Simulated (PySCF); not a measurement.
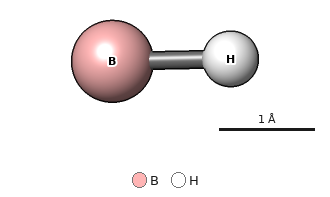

Fig. 1: The input geometry (ball-and-stick view, seen at a tilt). Bond lengths as drawn: B–H 1.29 Å.

Geometry relaxation of BH (charge +1)

System: BH (borane(1)), charge +1, multiplicity 2.
Method: PBE/6-31G*, UKS (PySCF 2.14.0).

The atoms were displaced at random from an optimised geometry. The geometry is that of the parent species in another charge or spin state.

## Input file (calc.py)
```python
from pyscf import gto, dft, symm
from pyscf.hessian import thermo
from pyscf.geomopt.geometric_solver import kernel as optimise

mol = gto.M(
    atom=[
    ('B', (0.014815, 0.014423, -0.031147)),
    ('H', (0.002446, -0.029057, 1.255150)),
],
    verbose=3,
    max_memory=1860,
    charge=1,
    basis='6-31g*',
    spin=1,
)

calc0 = dft.UKS(mol, xc='pbe')
calc0.grids.level = 4
calc0.conv_tol = 1e-10
calc0 = calc0.newton()
converged, mol_eq = optimise(calc0, maxsteps=80)
print('converged:', converged)
print(mol_eq.tostring())

calc0.reset(mol_eq)
mol = mol_eq
calc0.kernel()
etot = calc0.e_tot
print('E(%s) = %.9f' % ('PBE', etot))
hess = calc0.Hessian().kernel()
modes = thermo.harmonic_analysis(mol, hess)
thermo.dump_normal_mode(mol, modes)
symm.geom.TOLERANCE = 1e-3  # for the symmetry number
th = thermo.thermo(calc0, modes['freq_au'], 298.15, 101325)
thermo.dump_thermo(mol, th)
```

Machine: 1 thread of Arm Neoverse V2, 24 GiB of memory available, shared host.

Command:
```bash
OMP_NUM_THREADS=1 python calc.py
```

## Output
```
#|     Arguments passed to driver run_optimizer():      |#
customengine              <pyscf.geomopt.geometric_solver.PySCFEngine object>
maxiter                   80
----------------------------------------------------------
Custom engine selected.
Bonds will be generated from interatomic distances less than 1.20 times sum of covalent radii
6 internal coordinates being used (instead of 6 Cartesians)
Internal coordinate system (atoms numbered from 1):
Distance 1-2
Translation-X 1-2
Translation-Y 1-2
Translation-Z 1-2
Rotation-A 1-2
Rotation-B 1-2
Rotation-C 1-2
<class 'geometric.internal.Distance'> : 1
<class 'geometric.internal.TranslationX'> : 1
<class 'geometric.internal.TranslationY'> : 1
<class 'geometric.internal.TranslationZ'> : 1
<class 'geometric.internal.RotationA'> : 1
<class 'geometric.internal.RotationB'> : 1
<class 'geometric.internal.RotationC'> : 1
> ===== Optimization Info: ====
> Job type: Energy minimization
> Maximum number of optimization cycles: 80
> Initial / maximum trust radius (Angstrom): 0.100 / 0.300
> Convergence Criteria:
> Will converge when all 5 criteria are reached:
>  |Delta-E| < 1.00e-06
>  RMS-Grad  < 3.00e-04
>  Max-Grad  < 4.50e-04
>  RMS-Disp  < 1.20e-03
>  Max-Disp  < 1.80e-03
> === End Optimization Info ===

Geometry optimization cycle 1
Cartesian coordinates (Angstrom)
 Atom        New coordinates             dX        dY        dZ
   B   0.014815   0.014423  -0.031147    0.000000  0.000000  0.000000
   H   0.002446  -0.029057   1.255150    0.000000  0.000000  0.000000

WARN: Mole.unit (angstrom) is changed to Bohr

WARN: HOMO -0.212941868648935 >= LUMO -0.212941868648934

converged SCF energy = -24.880067873185  <S^2> = 0.75222878  2S+1 = 2.0022275
--------------- SecondOrderUKS_Scanner gradients ---------------
         x                y                z
0 B     0.0002252953     0.0007919461    -0.0234255906
1 H    -0.0002252491    -0.0007918178     0.0234256808
----------------------------------------------
cycle 1: E = -24.8800678732  dE = -24.8801  norm(grad) = 0.0331493
Step    0 : Gradient = 2.344e-02/2.344e-02 (rms/max) Energy = -24.8800678732
Hessian Eigenvalues: 5.00000e-02 5.00000e-02 5.00000e-02 ... 5.00000e-02 5.00000e-02 1.92621e-01

Geometry optimization cycle 2
Cartesian coordinates (Angstrom)
 Atom        New coordinates             dX        dY        dZ
   B   0.014505   0.013333   0.001030   -0.000310 -0.001090  0.032177
   H   0.002755  -0.027970   1.222971    0.000309  0.001087 -0.032179
converged SCF energy = -24.8816685592196  <S^2> = 0.75150279  2S+1 = 2.0015022
--------------- SecondOrderUKS_Scanner gradients ---------------
         x                y                z
0 B     0.0000143478     0.0000504353    -0.0014890437
1 H    -0.0000143090    -0.0000503093     0.0014892375
----------------------------------------------
cycle 2: E = -24.8816685592  dE = -0.00160069  norm(grad) = 0.00210726
Step    1 : Displace = 3.220e-02/3.220e-02 (rms/max) Trust = 1.000e-01 (=) Grad = 1.490e-03/1.490e-03 (rms/max) E (change) = -24.8816685592 (-1.601e-03) Quality = 1.122
Hessian Eigenvalues: 5.00000e-02 5.00000e-02 5.00000e-02 ... 5.00000e-02 5.00000e-02 1.80376e-01

Geometry optimization cycle 3
Cartesian coordinates (Angstrom)
 Atom        New coordinates             dX        dY        dZ
   B   0.014483   0.013257   0.003212   -0.000022 -0.000076  0.002182
   H   0.002776  -0.027897   1.220784    0.000021  0.000073 -0.002187
converged SCF energy = -24.8816734424334  <S^2> = 0.75146286  2S+1 = 2.0014623
--------------- SecondOrderUKS_Scanner gradients ---------------
         x                y                z
0 B    -0.0000030024    -0.0000105565     0.0003155290
1 H     0.0000030427     0.0000106870    -0.0003153527
----------------------------------------------
cycle 3: E = -24.8816734424  dE = -4.88321e-06  norm(grad) = 0.000446374
Step    2 : Displace = 2.186e-03/2.186e-03 (rms/max) Trust = 1.414e-01 (+) Grad = 3.156e-04/3.157e-04 (rms/max) E (change) = -24.8816734424 (-4.883e-06) Quality = 0.793
Hessian Eigenvalues: 5.00000e-02 5.00000e-02 5.00000e-02 ... 5.00000e-02 5.00000e-02 2.18584e-01

Geometry optimization cycle 4
Cartesian coordinates (Angstrom)
 Atom        New coordinates             dX        dY        dZ
   B   0.014486   0.013268   0.002829    0.000003  0.000011 -0.000383
   H   0.002772  -0.027910   1.221165   -0.000004 -0.000013  0.000380
converged SCF energy = -24.8816736674529  <S^2> = 0.75146953  2S+1 = 2.001469
--------------- SecondOrderUKS_Scanner gradients ---------------
         x                y                z
0 B     0.0000000622     0.0000002163    -0.0000032216
1 H    -0.0000000221    -0.0000000867     0.0000034004
----------------------------------------------
cycle 4: E = -24.8816736675  dE = -2.2502e-07  norm(grad) = 4.69041e-06
```

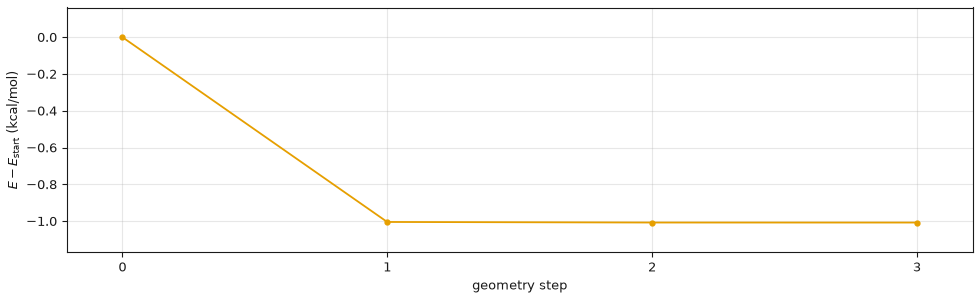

Fig. 2: Progress of the relaxation, step by step (steps are counted from 0).

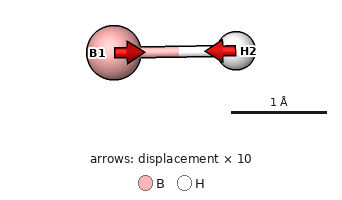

Fig. 3: The starting structure with the displacements as red arrows, magnified 10 times (ball-and-stick view, seen at a tilt). The two geometries are laid on each other by the best rigid fit. Over 3 geometry steps the energy falls by 1.01 kcal/mol. Largest force component: 1.2 eV/Å at the start, 0.00017 eV/Å at the end. The largest moves after the best rigid fit, 0.034 Å, are those of B1 and H2. By element the largest moves are H 0.034 Å, B 0.034 Å. Distances before and after: B1–H2 1.287 → 1.219 Å. (Atoms are counted from 1 in the order of the input.)

```
Step    3 : Displace = 3.821e-04/3.821e-04 (rms/max) Trust = 2.000e-01 (+) Grad = 3.317e-06/3.402e-06 (rms/max) E (change) = -24.8816736675 (-2.250e-07) Quality = 0.987
Hessian Eigenvalues: 5.00000e-02 5.00000e-02 5.00000e-02 ... 5.00000e-02 5.00000e-02 2.18584e-01
Converged! =D

converged: True
B           0.01448630        0.01326805        0.00282886
H           0.00277215       -0.02790986        1.22116482

WARN: HOMO -0.214015584877193 >= LUMO -0.214015584877194

converged SCF energy = -24.8816736674531  <S^2> = 0.75146957  2S+1 = 2.001469
E(PBE) = -24.881673667
Mode                                 0
Irrep
Freq [cm^-1]                     2512.7497
Reduced mass [au]                   1.0925
Force const [Dyne/A]                4.0641
Char temp [K]                    3615.2874
Normal mode                   x     y     z
       0   B                 0.00  0.00 -0.09
       1   H                -0.01 -0.03  0.95
temperature 298.1500 [K]
pressure 101325.00 [Pa]
Rotational constants [GHz] inf 368.81189 368.81189
Symmetry number 1
Zero-point energy (ZPE) 0.00572 [Eh]   15029.581 [J/mol]
                           tot       elec      trans        rot        vib
Entropy [J/mol/K]       177.105      5.763    139.546     31.795      0.001
Cv [J/mol/K]             20.793      0.000     12.472      8.314      0.007
Cp [J/mol/K]             29.107      0.000     20.786      8.314      0.007
Internal energy [J/mol]                      3718.434   2478.956  15029.744
Internal energy [Eh]   -24.87359  -24.88167
Enthalpy [J/mol]                             6197.391   2478.956  15029.744
Enthalpy [Eh]          -24.87264
Gibbs free energy [J/mol]                  -35408.310  -7000.626  15029.568
Gibbs free energy [Eh] -24.89276
```

## Trajectory as extended XYZ (Å, eV, eV/Å), 4 frames, from step=0 to step=3
```
2
Properties=species:S:1:pos:R:3:forces:R:3 step=0 energy=-677.02114
B     0.0148    0.0144   -0.0311   -0.0116  -0.0407   1.2046
H     0.0024   -0.0291    1.2551    0.0116   0.0407  -1.2046
2
Properties=species:S:1:pos:R:3:forces:R:3 step=1 energy=-677.06469
B     0.0145    0.0133    0.0010   -0.0007  -0.0026   0.0766
H     0.0028   -0.0280    1.2230    0.0007   0.0026  -0.0766
2
Properties=species:S:1:pos:R:3:forces:R:3 step=2 energy=-677.06483
B     0.0145    0.0133    0.0032    0.0002   0.0005  -0.0162
H     0.0028   -0.0279    1.2208   -0.0002  -0.0006   0.0162
2
Properties=species:S:1:pos:R:3:forces:R:3 step=3 energy=-677.06483
B     0.0145    0.0133    0.0028    0.0000   0.0000   0.0002
H     0.0028   -0.0279    1.2212    0.0000   0.0000  -0.0002
```

## Summary

```tsv
quantity	value
outcome	converged
total energy	−24.881674 hartree
basis functions	16
⟨S²⟩	0.751
zero-point energy	0.005724 hartree
wavenumbers, lowest and highest	2513 cm⁻¹
wall time	5.7 s
peak memory	0.34 GiB
```

## Remarks

The record of the run, not the program, notes: dipole of an ion depends on the origin.
